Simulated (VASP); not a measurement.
# States at the surface and inside: W(110)

A slab of 7 layers with W(110) faces, relaxed. Computed with PBE in VASP (a plane-wave cutoff of 320 eV and 13 × 13 × 1 k-points). The map gives each layer's density of states an atom. Energies come in steps of 0.2 eV.

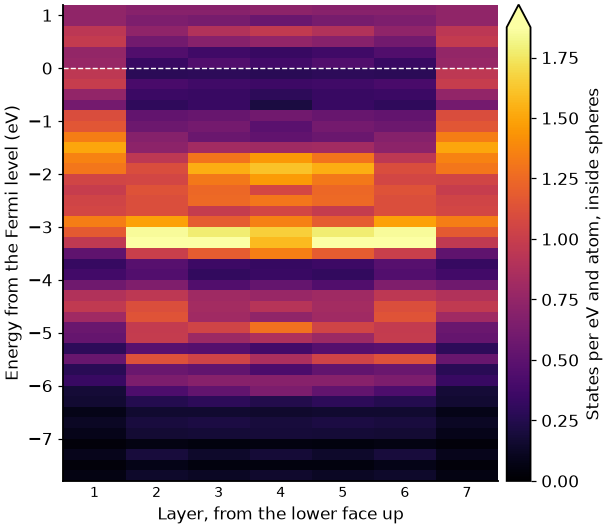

On average between −2 and 0 eV the outermost layers have 1.1 states per eV and atom, the middle layer 0.66. Between 0 and 1 eV the outermost layers have 0.84 states per eV and atom on average, the middle layer 0.60. Spin–orbit coupling is left out.

The run (VASP, SCF, PBE, W, 7 atoms, k-mesh 13×13×1, cutoff 320 eV) took 23 s on 4 MPI ranks of Intel Xeon 6975P-C (Granite Rapids), shared host.
